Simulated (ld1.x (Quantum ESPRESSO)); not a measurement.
## Pseudopotential generation, with input and output: Fe

System: iron (Fe, Z = 26), core [Ar], reference valence 3d6 4s2 4p0, valence charge 8.
Method: PAW potential, LDA (PZ), fully relativistic, made with ld1.x (Quantum ESPRESSO) 7.5.

**The input**
```
 &input
   title='Fe', zed=26., rel=2, dft='PZ', iswitch=3,
   config='[Ar] 3d6 4s2 4p0', rel_dist='average',
   nld=5, rlderiv=4.55, eminld=-3.0, emaxld=5.0, deld=0.02
 /
 &inputp
   pseudotype=3, lpaw=.true., tm=.true., lloc=-2, rcloc=1.42,
   nlcc=.true., new_core_ps=.true., rcore=1.20,
   which_augfun='PSQ', rmatch_augfun_nc=.true.,
   file_pseudopw='Fe.UPF', file_wfcaegen='ae.wfc', file_wfcncgen='nc.wfc', file_beta='beta', file_chi='chi', file_wfcusgen='us.wfc'
 /
6
4S  1  0   2.00   0.00  2.70  3.64  0.0
4S  1  0   0.00   0.65  2.70  3.64  0.0
4P  2  1   0.00   0.00  3.44  4.18  0.0
4P  2  1   0.00   1.25  3.44  4.18  0.0
3D  3  2   6.00   0.00  1.34  1.82  0.0
3D  3  2   0.00   0.10  1.34  1.82  0.0
 &test
   configts(1)='3d6 4s2 4p0'
 /
```

Hardware: 1 CPU thread, shared host.

Command:
```bash
ld1.x < Fe.in > Fe.out
```

**Log**
```
     Program LD1 v.7.5
     --------------------------- All-electron run ----------------------------

     Fe
     dirac relativistic calculation

     atomic number is 26.00
     dft =PZ   lsd =0 sic =0 latt =0  beta=0.20 tr2=1.0E-14
     Exchange-correlation= PZ
                           (   1   1   0   0   0   0   0)
     mesh =1191 r(mesh) = 101.18024 a.u. xmin = -7.00 dx = 0.01250
     1 Ry =  13.60569312 eV, c = 137.03599908

     n l j   nl                  e(Ry)          e(Ha)          e(eV)
     Spin orbit split results
     1 0 0.5 1S 1( 2.00)      -513.1511      -256.5756     -6981.7770
     2 0 0.5 2S 1( 2.00)       -60.0976       -30.0488      -817.6692
     2 1 0.5 2P 1( 2.00)       -51.8983       -25.9491      -706.1119
     2 1 1.5 2P 1( 4.00)       -50.9832       -25.4916      -693.6619
     3 0 0.5 3S 1( 2.00)        -6.8714        -3.4357       -93.4903
     3 1 0.5 3P 1( 2.00)        -4.4800        -2.2400       -60.9540
     3 1 1.5 3P 1( 4.00)        -4.3658        -2.1829       -59.4004
     3 2 1.5 3D 1( 2.40)        -0.5764        -0.2882        -7.8426
     3 2 2.5 3D 1( 3.60)        -0.5652        -0.2826        -7.6895
     4 0 0.5 4S 1( 2.00)        -0.4034        -0.2017        -5.4883
     4 1 0.5 4P 1( 0.00)        -0.1079        -0.0539        -1.4676
     4 1 1.5 4P 1( 0.00)        -0.1043        -0.0522        -1.4198
     Averaged results
     1 0     1S 1( 2.00)      -513.1511      -256.5756     -6981.7770
     2 0     2S 1( 2.00)       -60.0976       -30.0488      -817.6692
     2 1     2P 1( 6.00)       -51.2882       -25.6441      -697.8119
     3 0     3S 1( 2.00)        -6.8714        -3.4357       -93.4903
     3 1     3P 1( 6.00)        -4.4039        -2.2020       -59.9183
     3 2     3D 1( 6.00)        -0.5697        -0.2848        -7.7508
     4 0     4S 1( 2.00)        -0.4034        -0.2017        -5.4883
     4 1     4P 1( 0.00)        -0.1055        -0.0528        -1.4357

     final scf error:  8.1E-15 reached in  34 iterations

     Etot =   -2540.422167 Ry,   -1270.211084 Ha,  -34564.204410 eV

     Ekin =    2574.549167 Ry,    1287.274584 Ha,   35028.525902 eV
     Encl =   -6084.731394 Ry,   -3042.365697 Ha,  -82786.988081 eV
     Eh   =    1076.299970 Ry,     538.149985 Ha,   14643.807097 eV
     Exc  =    -106.539911 Ry,     -53.269955 Ha,   -1449.549328 eV

     normalization and overlap integrals

     s(1S/1S) =  1.000000  <r> =   0.0586  <r2> =    0.0046  r(max) =   0.0385
     s(2S/2S) =  1.000000  <r> =   0.2674  <r2> =    0.0845  r(max) =   0.2241
     s(2P/2P) =  1.000000  <r> =   0.2337  <r2> =    0.0673  r(max) =   0.1790
     s(2P/2P) =  1.000000  <r> =   0.2368  <r2> =    0.0689  r(max) =   0.1812
     s(3S/3S) =  1.000000  <r> =   0.8121  <r2> =    0.7625  r(max) =   0.6990
     s(3P/3P) =  1.000000  <r> =   0.8523  <r2> =    0.8586  r(max) =   0.7078
     s(3P/3P) =  1.000000  <r> =   0.8619  <r2> =    0.8781  r(max) =   0.7167
     s(3D/3D) =  1.000000  <r> =   1.1365  <r2> =    1.7492  r(max) =   0.7078
     s(3D/3D) =  1.000000  <r> =   1.1436  <r2> =    1.7730  r(max) =   0.7078
     s(4S/4S) =  1.000000  <r> =   2.9634  <r2> =   10.2262  r(max) =   2.3795
     s(4P/4P) =  1.000000  <r> =   4.2895  <r2> =   22.1000  r(max) =   3.2524
     s(4P/4P) =  1.000000  <r> =   4.3437  <r2> =   22.6618  r(max) =   3.2933

     ------------------------ End of All-electron run ------------------------

     --------------------- Generating PAW atomic setup --------------------

      Generating local potential from pseudized AE potential:
      Matching radius rcloc =   1.4200
      Enforcing V''(0)=0 (lloc=-2)

      Local pseudo, rcloc= 1.408 Estimated cut-off energy=    16.04 Ry

      Computing core charge for nlcc:

       r > 1.21 : true rho core
      Core charge pseudized with two Bessel functions
      Integrated core pseudo-charge :   9.33

     Fully relativistic calculation: |psi|^2

     Wfc 4S LC norm =  0.99996862 SC norm =  0.00003108 missing  0.00000030
     Speed at rcutus      0.052 a.u.,  v/c =  0.000381,  (v/c)^2 =  0.00000015

     Wfc 4P LC norm =  0.99998526 SC norm =  0.00001468 missing  0.00000007
     Speed at rcutus      0.204 a.u.,  v/c =  0.001492,  (v/c)^2 =  0.00000223

     Wfc 4P LC norm =  0.99998562 SC norm =  0.00001323 missing  0.00000115
     Speed at rcutus      0.207 a.u.,  v/c =  0.001508,  (v/c)^2 =  0.00000227

     Wfc 3D LC norm =  0.99981062 SC norm =  0.00018938 missing  0.00000000
     Speed at rcutus      0.521 a.u.,  v/c =  0.003803,  (v/c)^2 =  0.00001447

     Wfc 3D LC norm =  0.99981219 SC norm =  0.00018779 missing  0.00000001
     Speed at rcutus      0.526 a.u.,  v/c =  0.003840,  (v/c)^2 =  0.00001475
      Wfc-us  4S rcutus= 3.640  Estimated cut-off energy=     3.74 Ry
      Wfc-us  4S rcutus= 3.640  Estimated cut-off energy=     8.03 Ry
      Wfc-us  4P rcutus= 4.229  Estimated cut-off energy=     4.33 Ry
      Wfc-us  4P rcutus= 4.229  Estimated cut-off energy=     4.32 Ry
      Wfc-us  4P rcutus= 4.229  Estimated cut-off energy=     9.48 Ry
      Wfc-us  4P rcutus= 4.229  Estimated cut-off energy=     9.45 Ry
      Wfc-us  3D rcutus= 1.807  Estimated cut-off energy=    35.82 Ry
      Wfc-us  3D rcutus= 1.807  Estimated cut-off energy=    35.80 Ry
      Wfc-us  3D rcutus= 1.807  Estimated cut-off energy=    53.01 Ry
      Wfc-us  3D rcutus= 1.807  Estimated cut-off energy=    52.32 Ry

     Required augmentation: PSQ   radius:    4.180000

 %%%%%%%%%%%%%%%%%%%%%%%%%%%%%%%%%%%%%%%%%%%%%%%%%%%%%%%%%%%%%%%%%%%%%%%%%%%%%%
     Error in routine find_q (1):
     problem finding q
 %%%%%%%%%%%%%%%%%%%%%%%%%%%%%%%%%%%%%%%%%%%%%%%%%%%%%%%%%%%%%%%%%%%%%%%%%%%%%%

     stopping ...
```

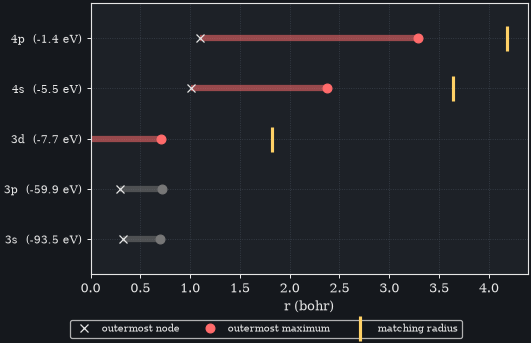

**Figure 1.** Outer shells of the all-electron reference atom: each bar runs from the outermost node (or the nucleus) to the outermost maximum of u(r); the tick is the radius chosen for the pseudo-wave. Shells without a tick have no pseudo-wave of their own. Levels, nodes and maxima are from ld1.x, scalar-relativistic.

- Radii against the shells: 3d: 1.82 bohr, outside the maximum; 4s: 3.64 bohr, outside the maximum; 4p: 4.18 bohr, outside the maximum.

**What the run reported**

- outcome: ended with an error
- wall time: 0.82 s

**What went wrong**

The generator stopped with the message “find_q: problem finding q”. In words: no Bessel wave vectors were found that match the logarithmic derivative at the chosen radius.
